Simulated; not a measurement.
# MgBiS3 (built on the sites of a database entry of BaBiO3): a soft mode frozen in, part 3 of 3

Wanted: the energy along a soft mode of MgBiS3 (built on the sites of a database entry of BaBiO3) and the structure at the end.

DFT RPBE, scalar-relativistic, plane waves, PAW.

So far. Step 5 (Energy along the mode, all amplitudes (two of the runs …): The lowest of the steps tried is the last one, at 0.6 Å, 157 meV/atom below the parent; the bottom of the well need not coincide with a step. Step 7 (The new phase in its own primitive cell): The largest force component left is 0.24 meV/Å and the pressure is 0.000 GPa, within the tolerances set. The cell now holds 35.55 Å³/atom. The relaxed cell has a, b, c = 4.062, 7.951, 11.006 Å (conventional setting).

The structure was built from a prototype and need not be the compound's stable phase.

### Step 8. Modes of the new phase, k-mesh 10×6×6

A relaxed structure may still be a saddle point, so its zone-centre modes are computed. No field response is asked, since the mesh shows no gap.

Contents of input.yaml:

```yaml
crystal:
  lattice:
    - [4.0618534744, 0.0, 0.0]
    - [0.0, 3.97548169, 5.5032460405]
    - [0.0, -3.97548169, 5.5032460405]
  atoms:
    - { symbol: Mg, position: [0.5, 0.7022638256, 0.7022638256] }
    - { symbol: Bi, position: [0.0, 0.0894934956, 0.0894934956] }
    - { symbol: S, position: [0.0, 0.471619196, 0.8102535612] }
    - { symbol: S, position: [0.5, 0.9390393793, 0.9390393793] }
    - { symbol: S, position: [0.0, 0.8102535612, 0.471619196] }
kpoints:
  mp_grid: { grid: [10, 6, 6] }
hamiltonian:
  xc: rpbe
scf:
  occupations: { method: methfessel_paxton, width: 0.2 }
output:
  eigenvalues: true
phonons:
  method: dfpt
```

The run is started by

```bash
$ dft run input.yaml --threads 8 --pin off --max-ram 14336MiB --backend cpu --events-out ev --progress --plain --runs-dir out
```

Numbers of over 12 decimals in the logs are rounded to 6 here.

The program printed:

```text
zone centre: on kpoints.mp_grid the ground state, and the responses unless they are solved on pairs of k-points, stand on 120 of the mesh's 360 k-points, reduced under 2 symmetry operations, with k and −k counted as one. Each operation leaves every solved displacement unchanged or reverses it
[...]
Crystal: 5 atoms, lattice volume = 177.731 Å³
Basis set: ecut = 420 eV, 3471 PW (Γ), exchange–correlation on 60×96×96 points (8 copies of the dense FFT grid, shifted against one another)
Bands: 27, of which v1, the nominal top of the filled ones, is band 22 counted from 1 (21 counted from 0)
Symmetry: 4 space group operations
k-points: 120 of 360 (irreducible under 2 space group operations, time reversal used)
[...]
SCF iter   1: F=—  HF=-17057.799593 eV  |F-HF|=—  |Δ(HF+E_count)|=         —  Δρ=4.51e-3  dr2=4.22e-2  ethr=1.77e-3  ⟨swp⟩=6.8  Hψ=15918  notcnv=0
[...]
SCF iter  12: F=-17057.788409 eV  HF=-17057.788409 eV  |F-HF|=0.00e0  |Δ(HF+E_count)|=  3.64e-12  S|Δr|=    0.00e0  Δρ=1.48e-8  dr2=1.07e-12  ethr=1.00e-12  ⟨swp⟩=12.0  Hψ=18266  notcnv=0
SCF 1 converged in 12 iterations: F = -17057.788409 eV  dr2 = 1.07e-12
[...]
DFPT response loops at Γ: preconditioner auto → none (partly filled bands, converged f_vac=0.249); β = 0.50; Broyden in place of MSR1
SCF converged after 12 iterations
[...]
Free energy (F): -17057.788409 eV
[...]
Internal energy: -17057.795157 eV  (E = F + TS)
E sigma→0 (E₀):  -17057.790096 eV
Entropy (-TS):   0.006748 eV (1.350 meV/atom)
Fermi energy:    2.558521 eV
[...]
--- Band table (eV; the first three rows and the last of 120) ---
  k-point 0: bands = [... 18 lower, 1.3397, 1.5899, 1.8199, 2.2225, 3.2963, 5.3417, 6.0471, 7.3387, ... 1 higher]
  k-point 1: bands = [... 18 lower, 1.2085, 1.8134, 1.9400, 2.1571, 3.4905, 5.4152, 6.1296, 7.0771, ... 1 higher]
  k-point 2: bands = [... 18 lower, 1.1139, 1.8017, 1.8386, 2.8137, 3.9314, 5.5679, 6.2531, 6.5233, ... 1 higher]
  k-point 119: bands = [... 18 lower, 0.4304, 1.3591, 1.5063, 2.3010, 3.9935, 5.4045, 7.2062, 7.3533, ... 1 higher]
--- Phonons (Γ-DFPT): 12 representative perturbations + reference, on 120 of 360 k-points (Σ response iterations 36) ---
  k mesh reduced under 2 symmetry operations, with k and −k counted as one. Each operation leaves every solved displacement unchanged or reverses it
  ASR residual: 4.721e-5 → 0.000e0 eV/Å²; symmetrization residual: 1.291e-5 eV/Å²
  ASR residual per site (eV/Å²): 4.40e-5 1.34e-5 2.50e-5 4.72e-5 2.50e-5
[...]
non-analytic LO–TO correction: not included (Born effective charges unavailable; polar crystals: no LO–TO splitting at Γ)
```

Wall time 62 s (8 threads of Intel Xeon Platinum 8488C (Sapphire Rapids), shared host); peak memory 2.2 GiB.

This step gave:

* sum-rule residual before enforcement: 4.72e-5 eV/Å²
* point group: mm2
* highest optical mode at the zone centre (no LO-TO term): 341.4 cm⁻¹
* lowest optical zone-centre mode: -19.7 cm⁻¹

Patterns of degenerate modes are one choice out of their space. The modes at Γ (shares of kinetic energy by element, %) (negative means imaginary):

```csv
mode,frequency (cm⁻¹),symmetry,Mg %,Bi %,S %
1,-19.7,B2,1,3,96
2,0.0,acoustic,7,63,29
3,0.0,acoustic,7,63,29
4,0.0,acoustic,7,63,29
5,70.1,B1,24,26,51
6,86.5,B2,6,4,90
7,87.2,A1,0,18,82
8,170.1,B2,21,30,50
9,172.5,A1,81,10,8
10,180.8,A2,0,0,100
11,231.6,B1,0,11,89
12,249.3,B2,65,0,35
13,281.8,A1,10,1,89
14,306.9,A1,1,7,92
15,341.4,B1,69,0,31
```

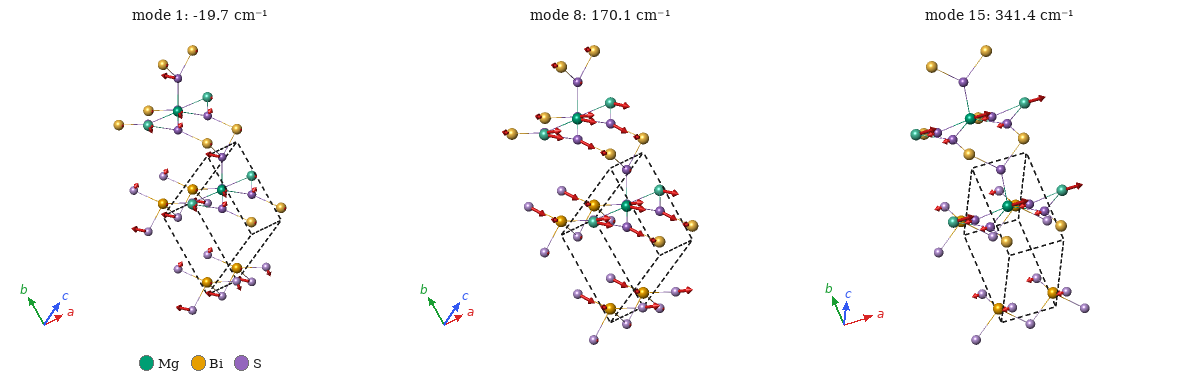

Displacement patterns of modes 1, 8 and 15 at Γ; arrows are exaggerated. 1×2×1 cells are drawn. Some periodic images of atoms are drawn too.

Before it was imposed, the acoustic sum rule was missed by 4.7e-5 eV/Å². Small misses are needed for a sound result but don't prove that mesh and cutoff are converged. The lowest optical mode is imaginary, 19.7i cm⁻¹, so the energy falls along it.

### Step 9. What came out

```json
{"unstable mode of the parent": "q = (0, 0, 0), 193i cm⁻¹", "depth at the lowest point sampled": "157 meV/atom", "largest atomic shift at that point": "0.6 Å", "space group reached (within 0.01 Å)": "Amm2", "energy gained over the parent (first relaxation, on the mesh of the frozen mode)": "704 meV/atom", "volume per atom, phase reached": "35.5 Å³", "lowest optical zone-centre mode, phase reached": "-19.7 cm⁻¹", "highest optical mode at the zone centre (no LO-TO term), phase reached": "341 cm⁻¹"}
```

What this shows: Along this mode the structure falls into Amm2, 704 meV/atom below the parent. At the parent's cell the well is 157.5 meV/atom deep on the steps tried, with its lowest point at a shift of 0.6 Å. That is the last step tried, so the steps alone don't bracket the bottom of the well. Relaxing atoms and cell changes the gain by +546.96 meV/atom against the lowest step (energies at zero smearing). Most of the total comes from this relaxation. The new phase still has an imaginary mode at the zone centre of its cell, so it is a saddle point on the way to a lower structure. Of the 6 patterns followed to their end from this parent, this one reaches the lowest energy. Each path keeps the symmetry of its pattern, so a lower phase may lie along a pattern not tried. With no gap, or one that is small against the smearing, the frequencies hang on the k mesh and the smearing, most of all near Kohn anomalies. The phonon runs are without spin polarisation, although the cell has an odd electron count. The volume moved by more than a tenth on the k mesh of the start, so the energy gain is rough. Spin-orbit coupling is left out, which can matter for the heavy elements here. The starting cell was built on a prototype and not taken from a measurement, so the phase need not exist.

[Logs are printed without paths, hosts, clocks, repeated set-up lines and the standing remarks that a program may print on its own settings, such as how far it seeks lower states.]

[Hosts, paths, dates, database ids (printed as entryN), source tags and the programs' standing remarks are cut or masked in the printed files.]
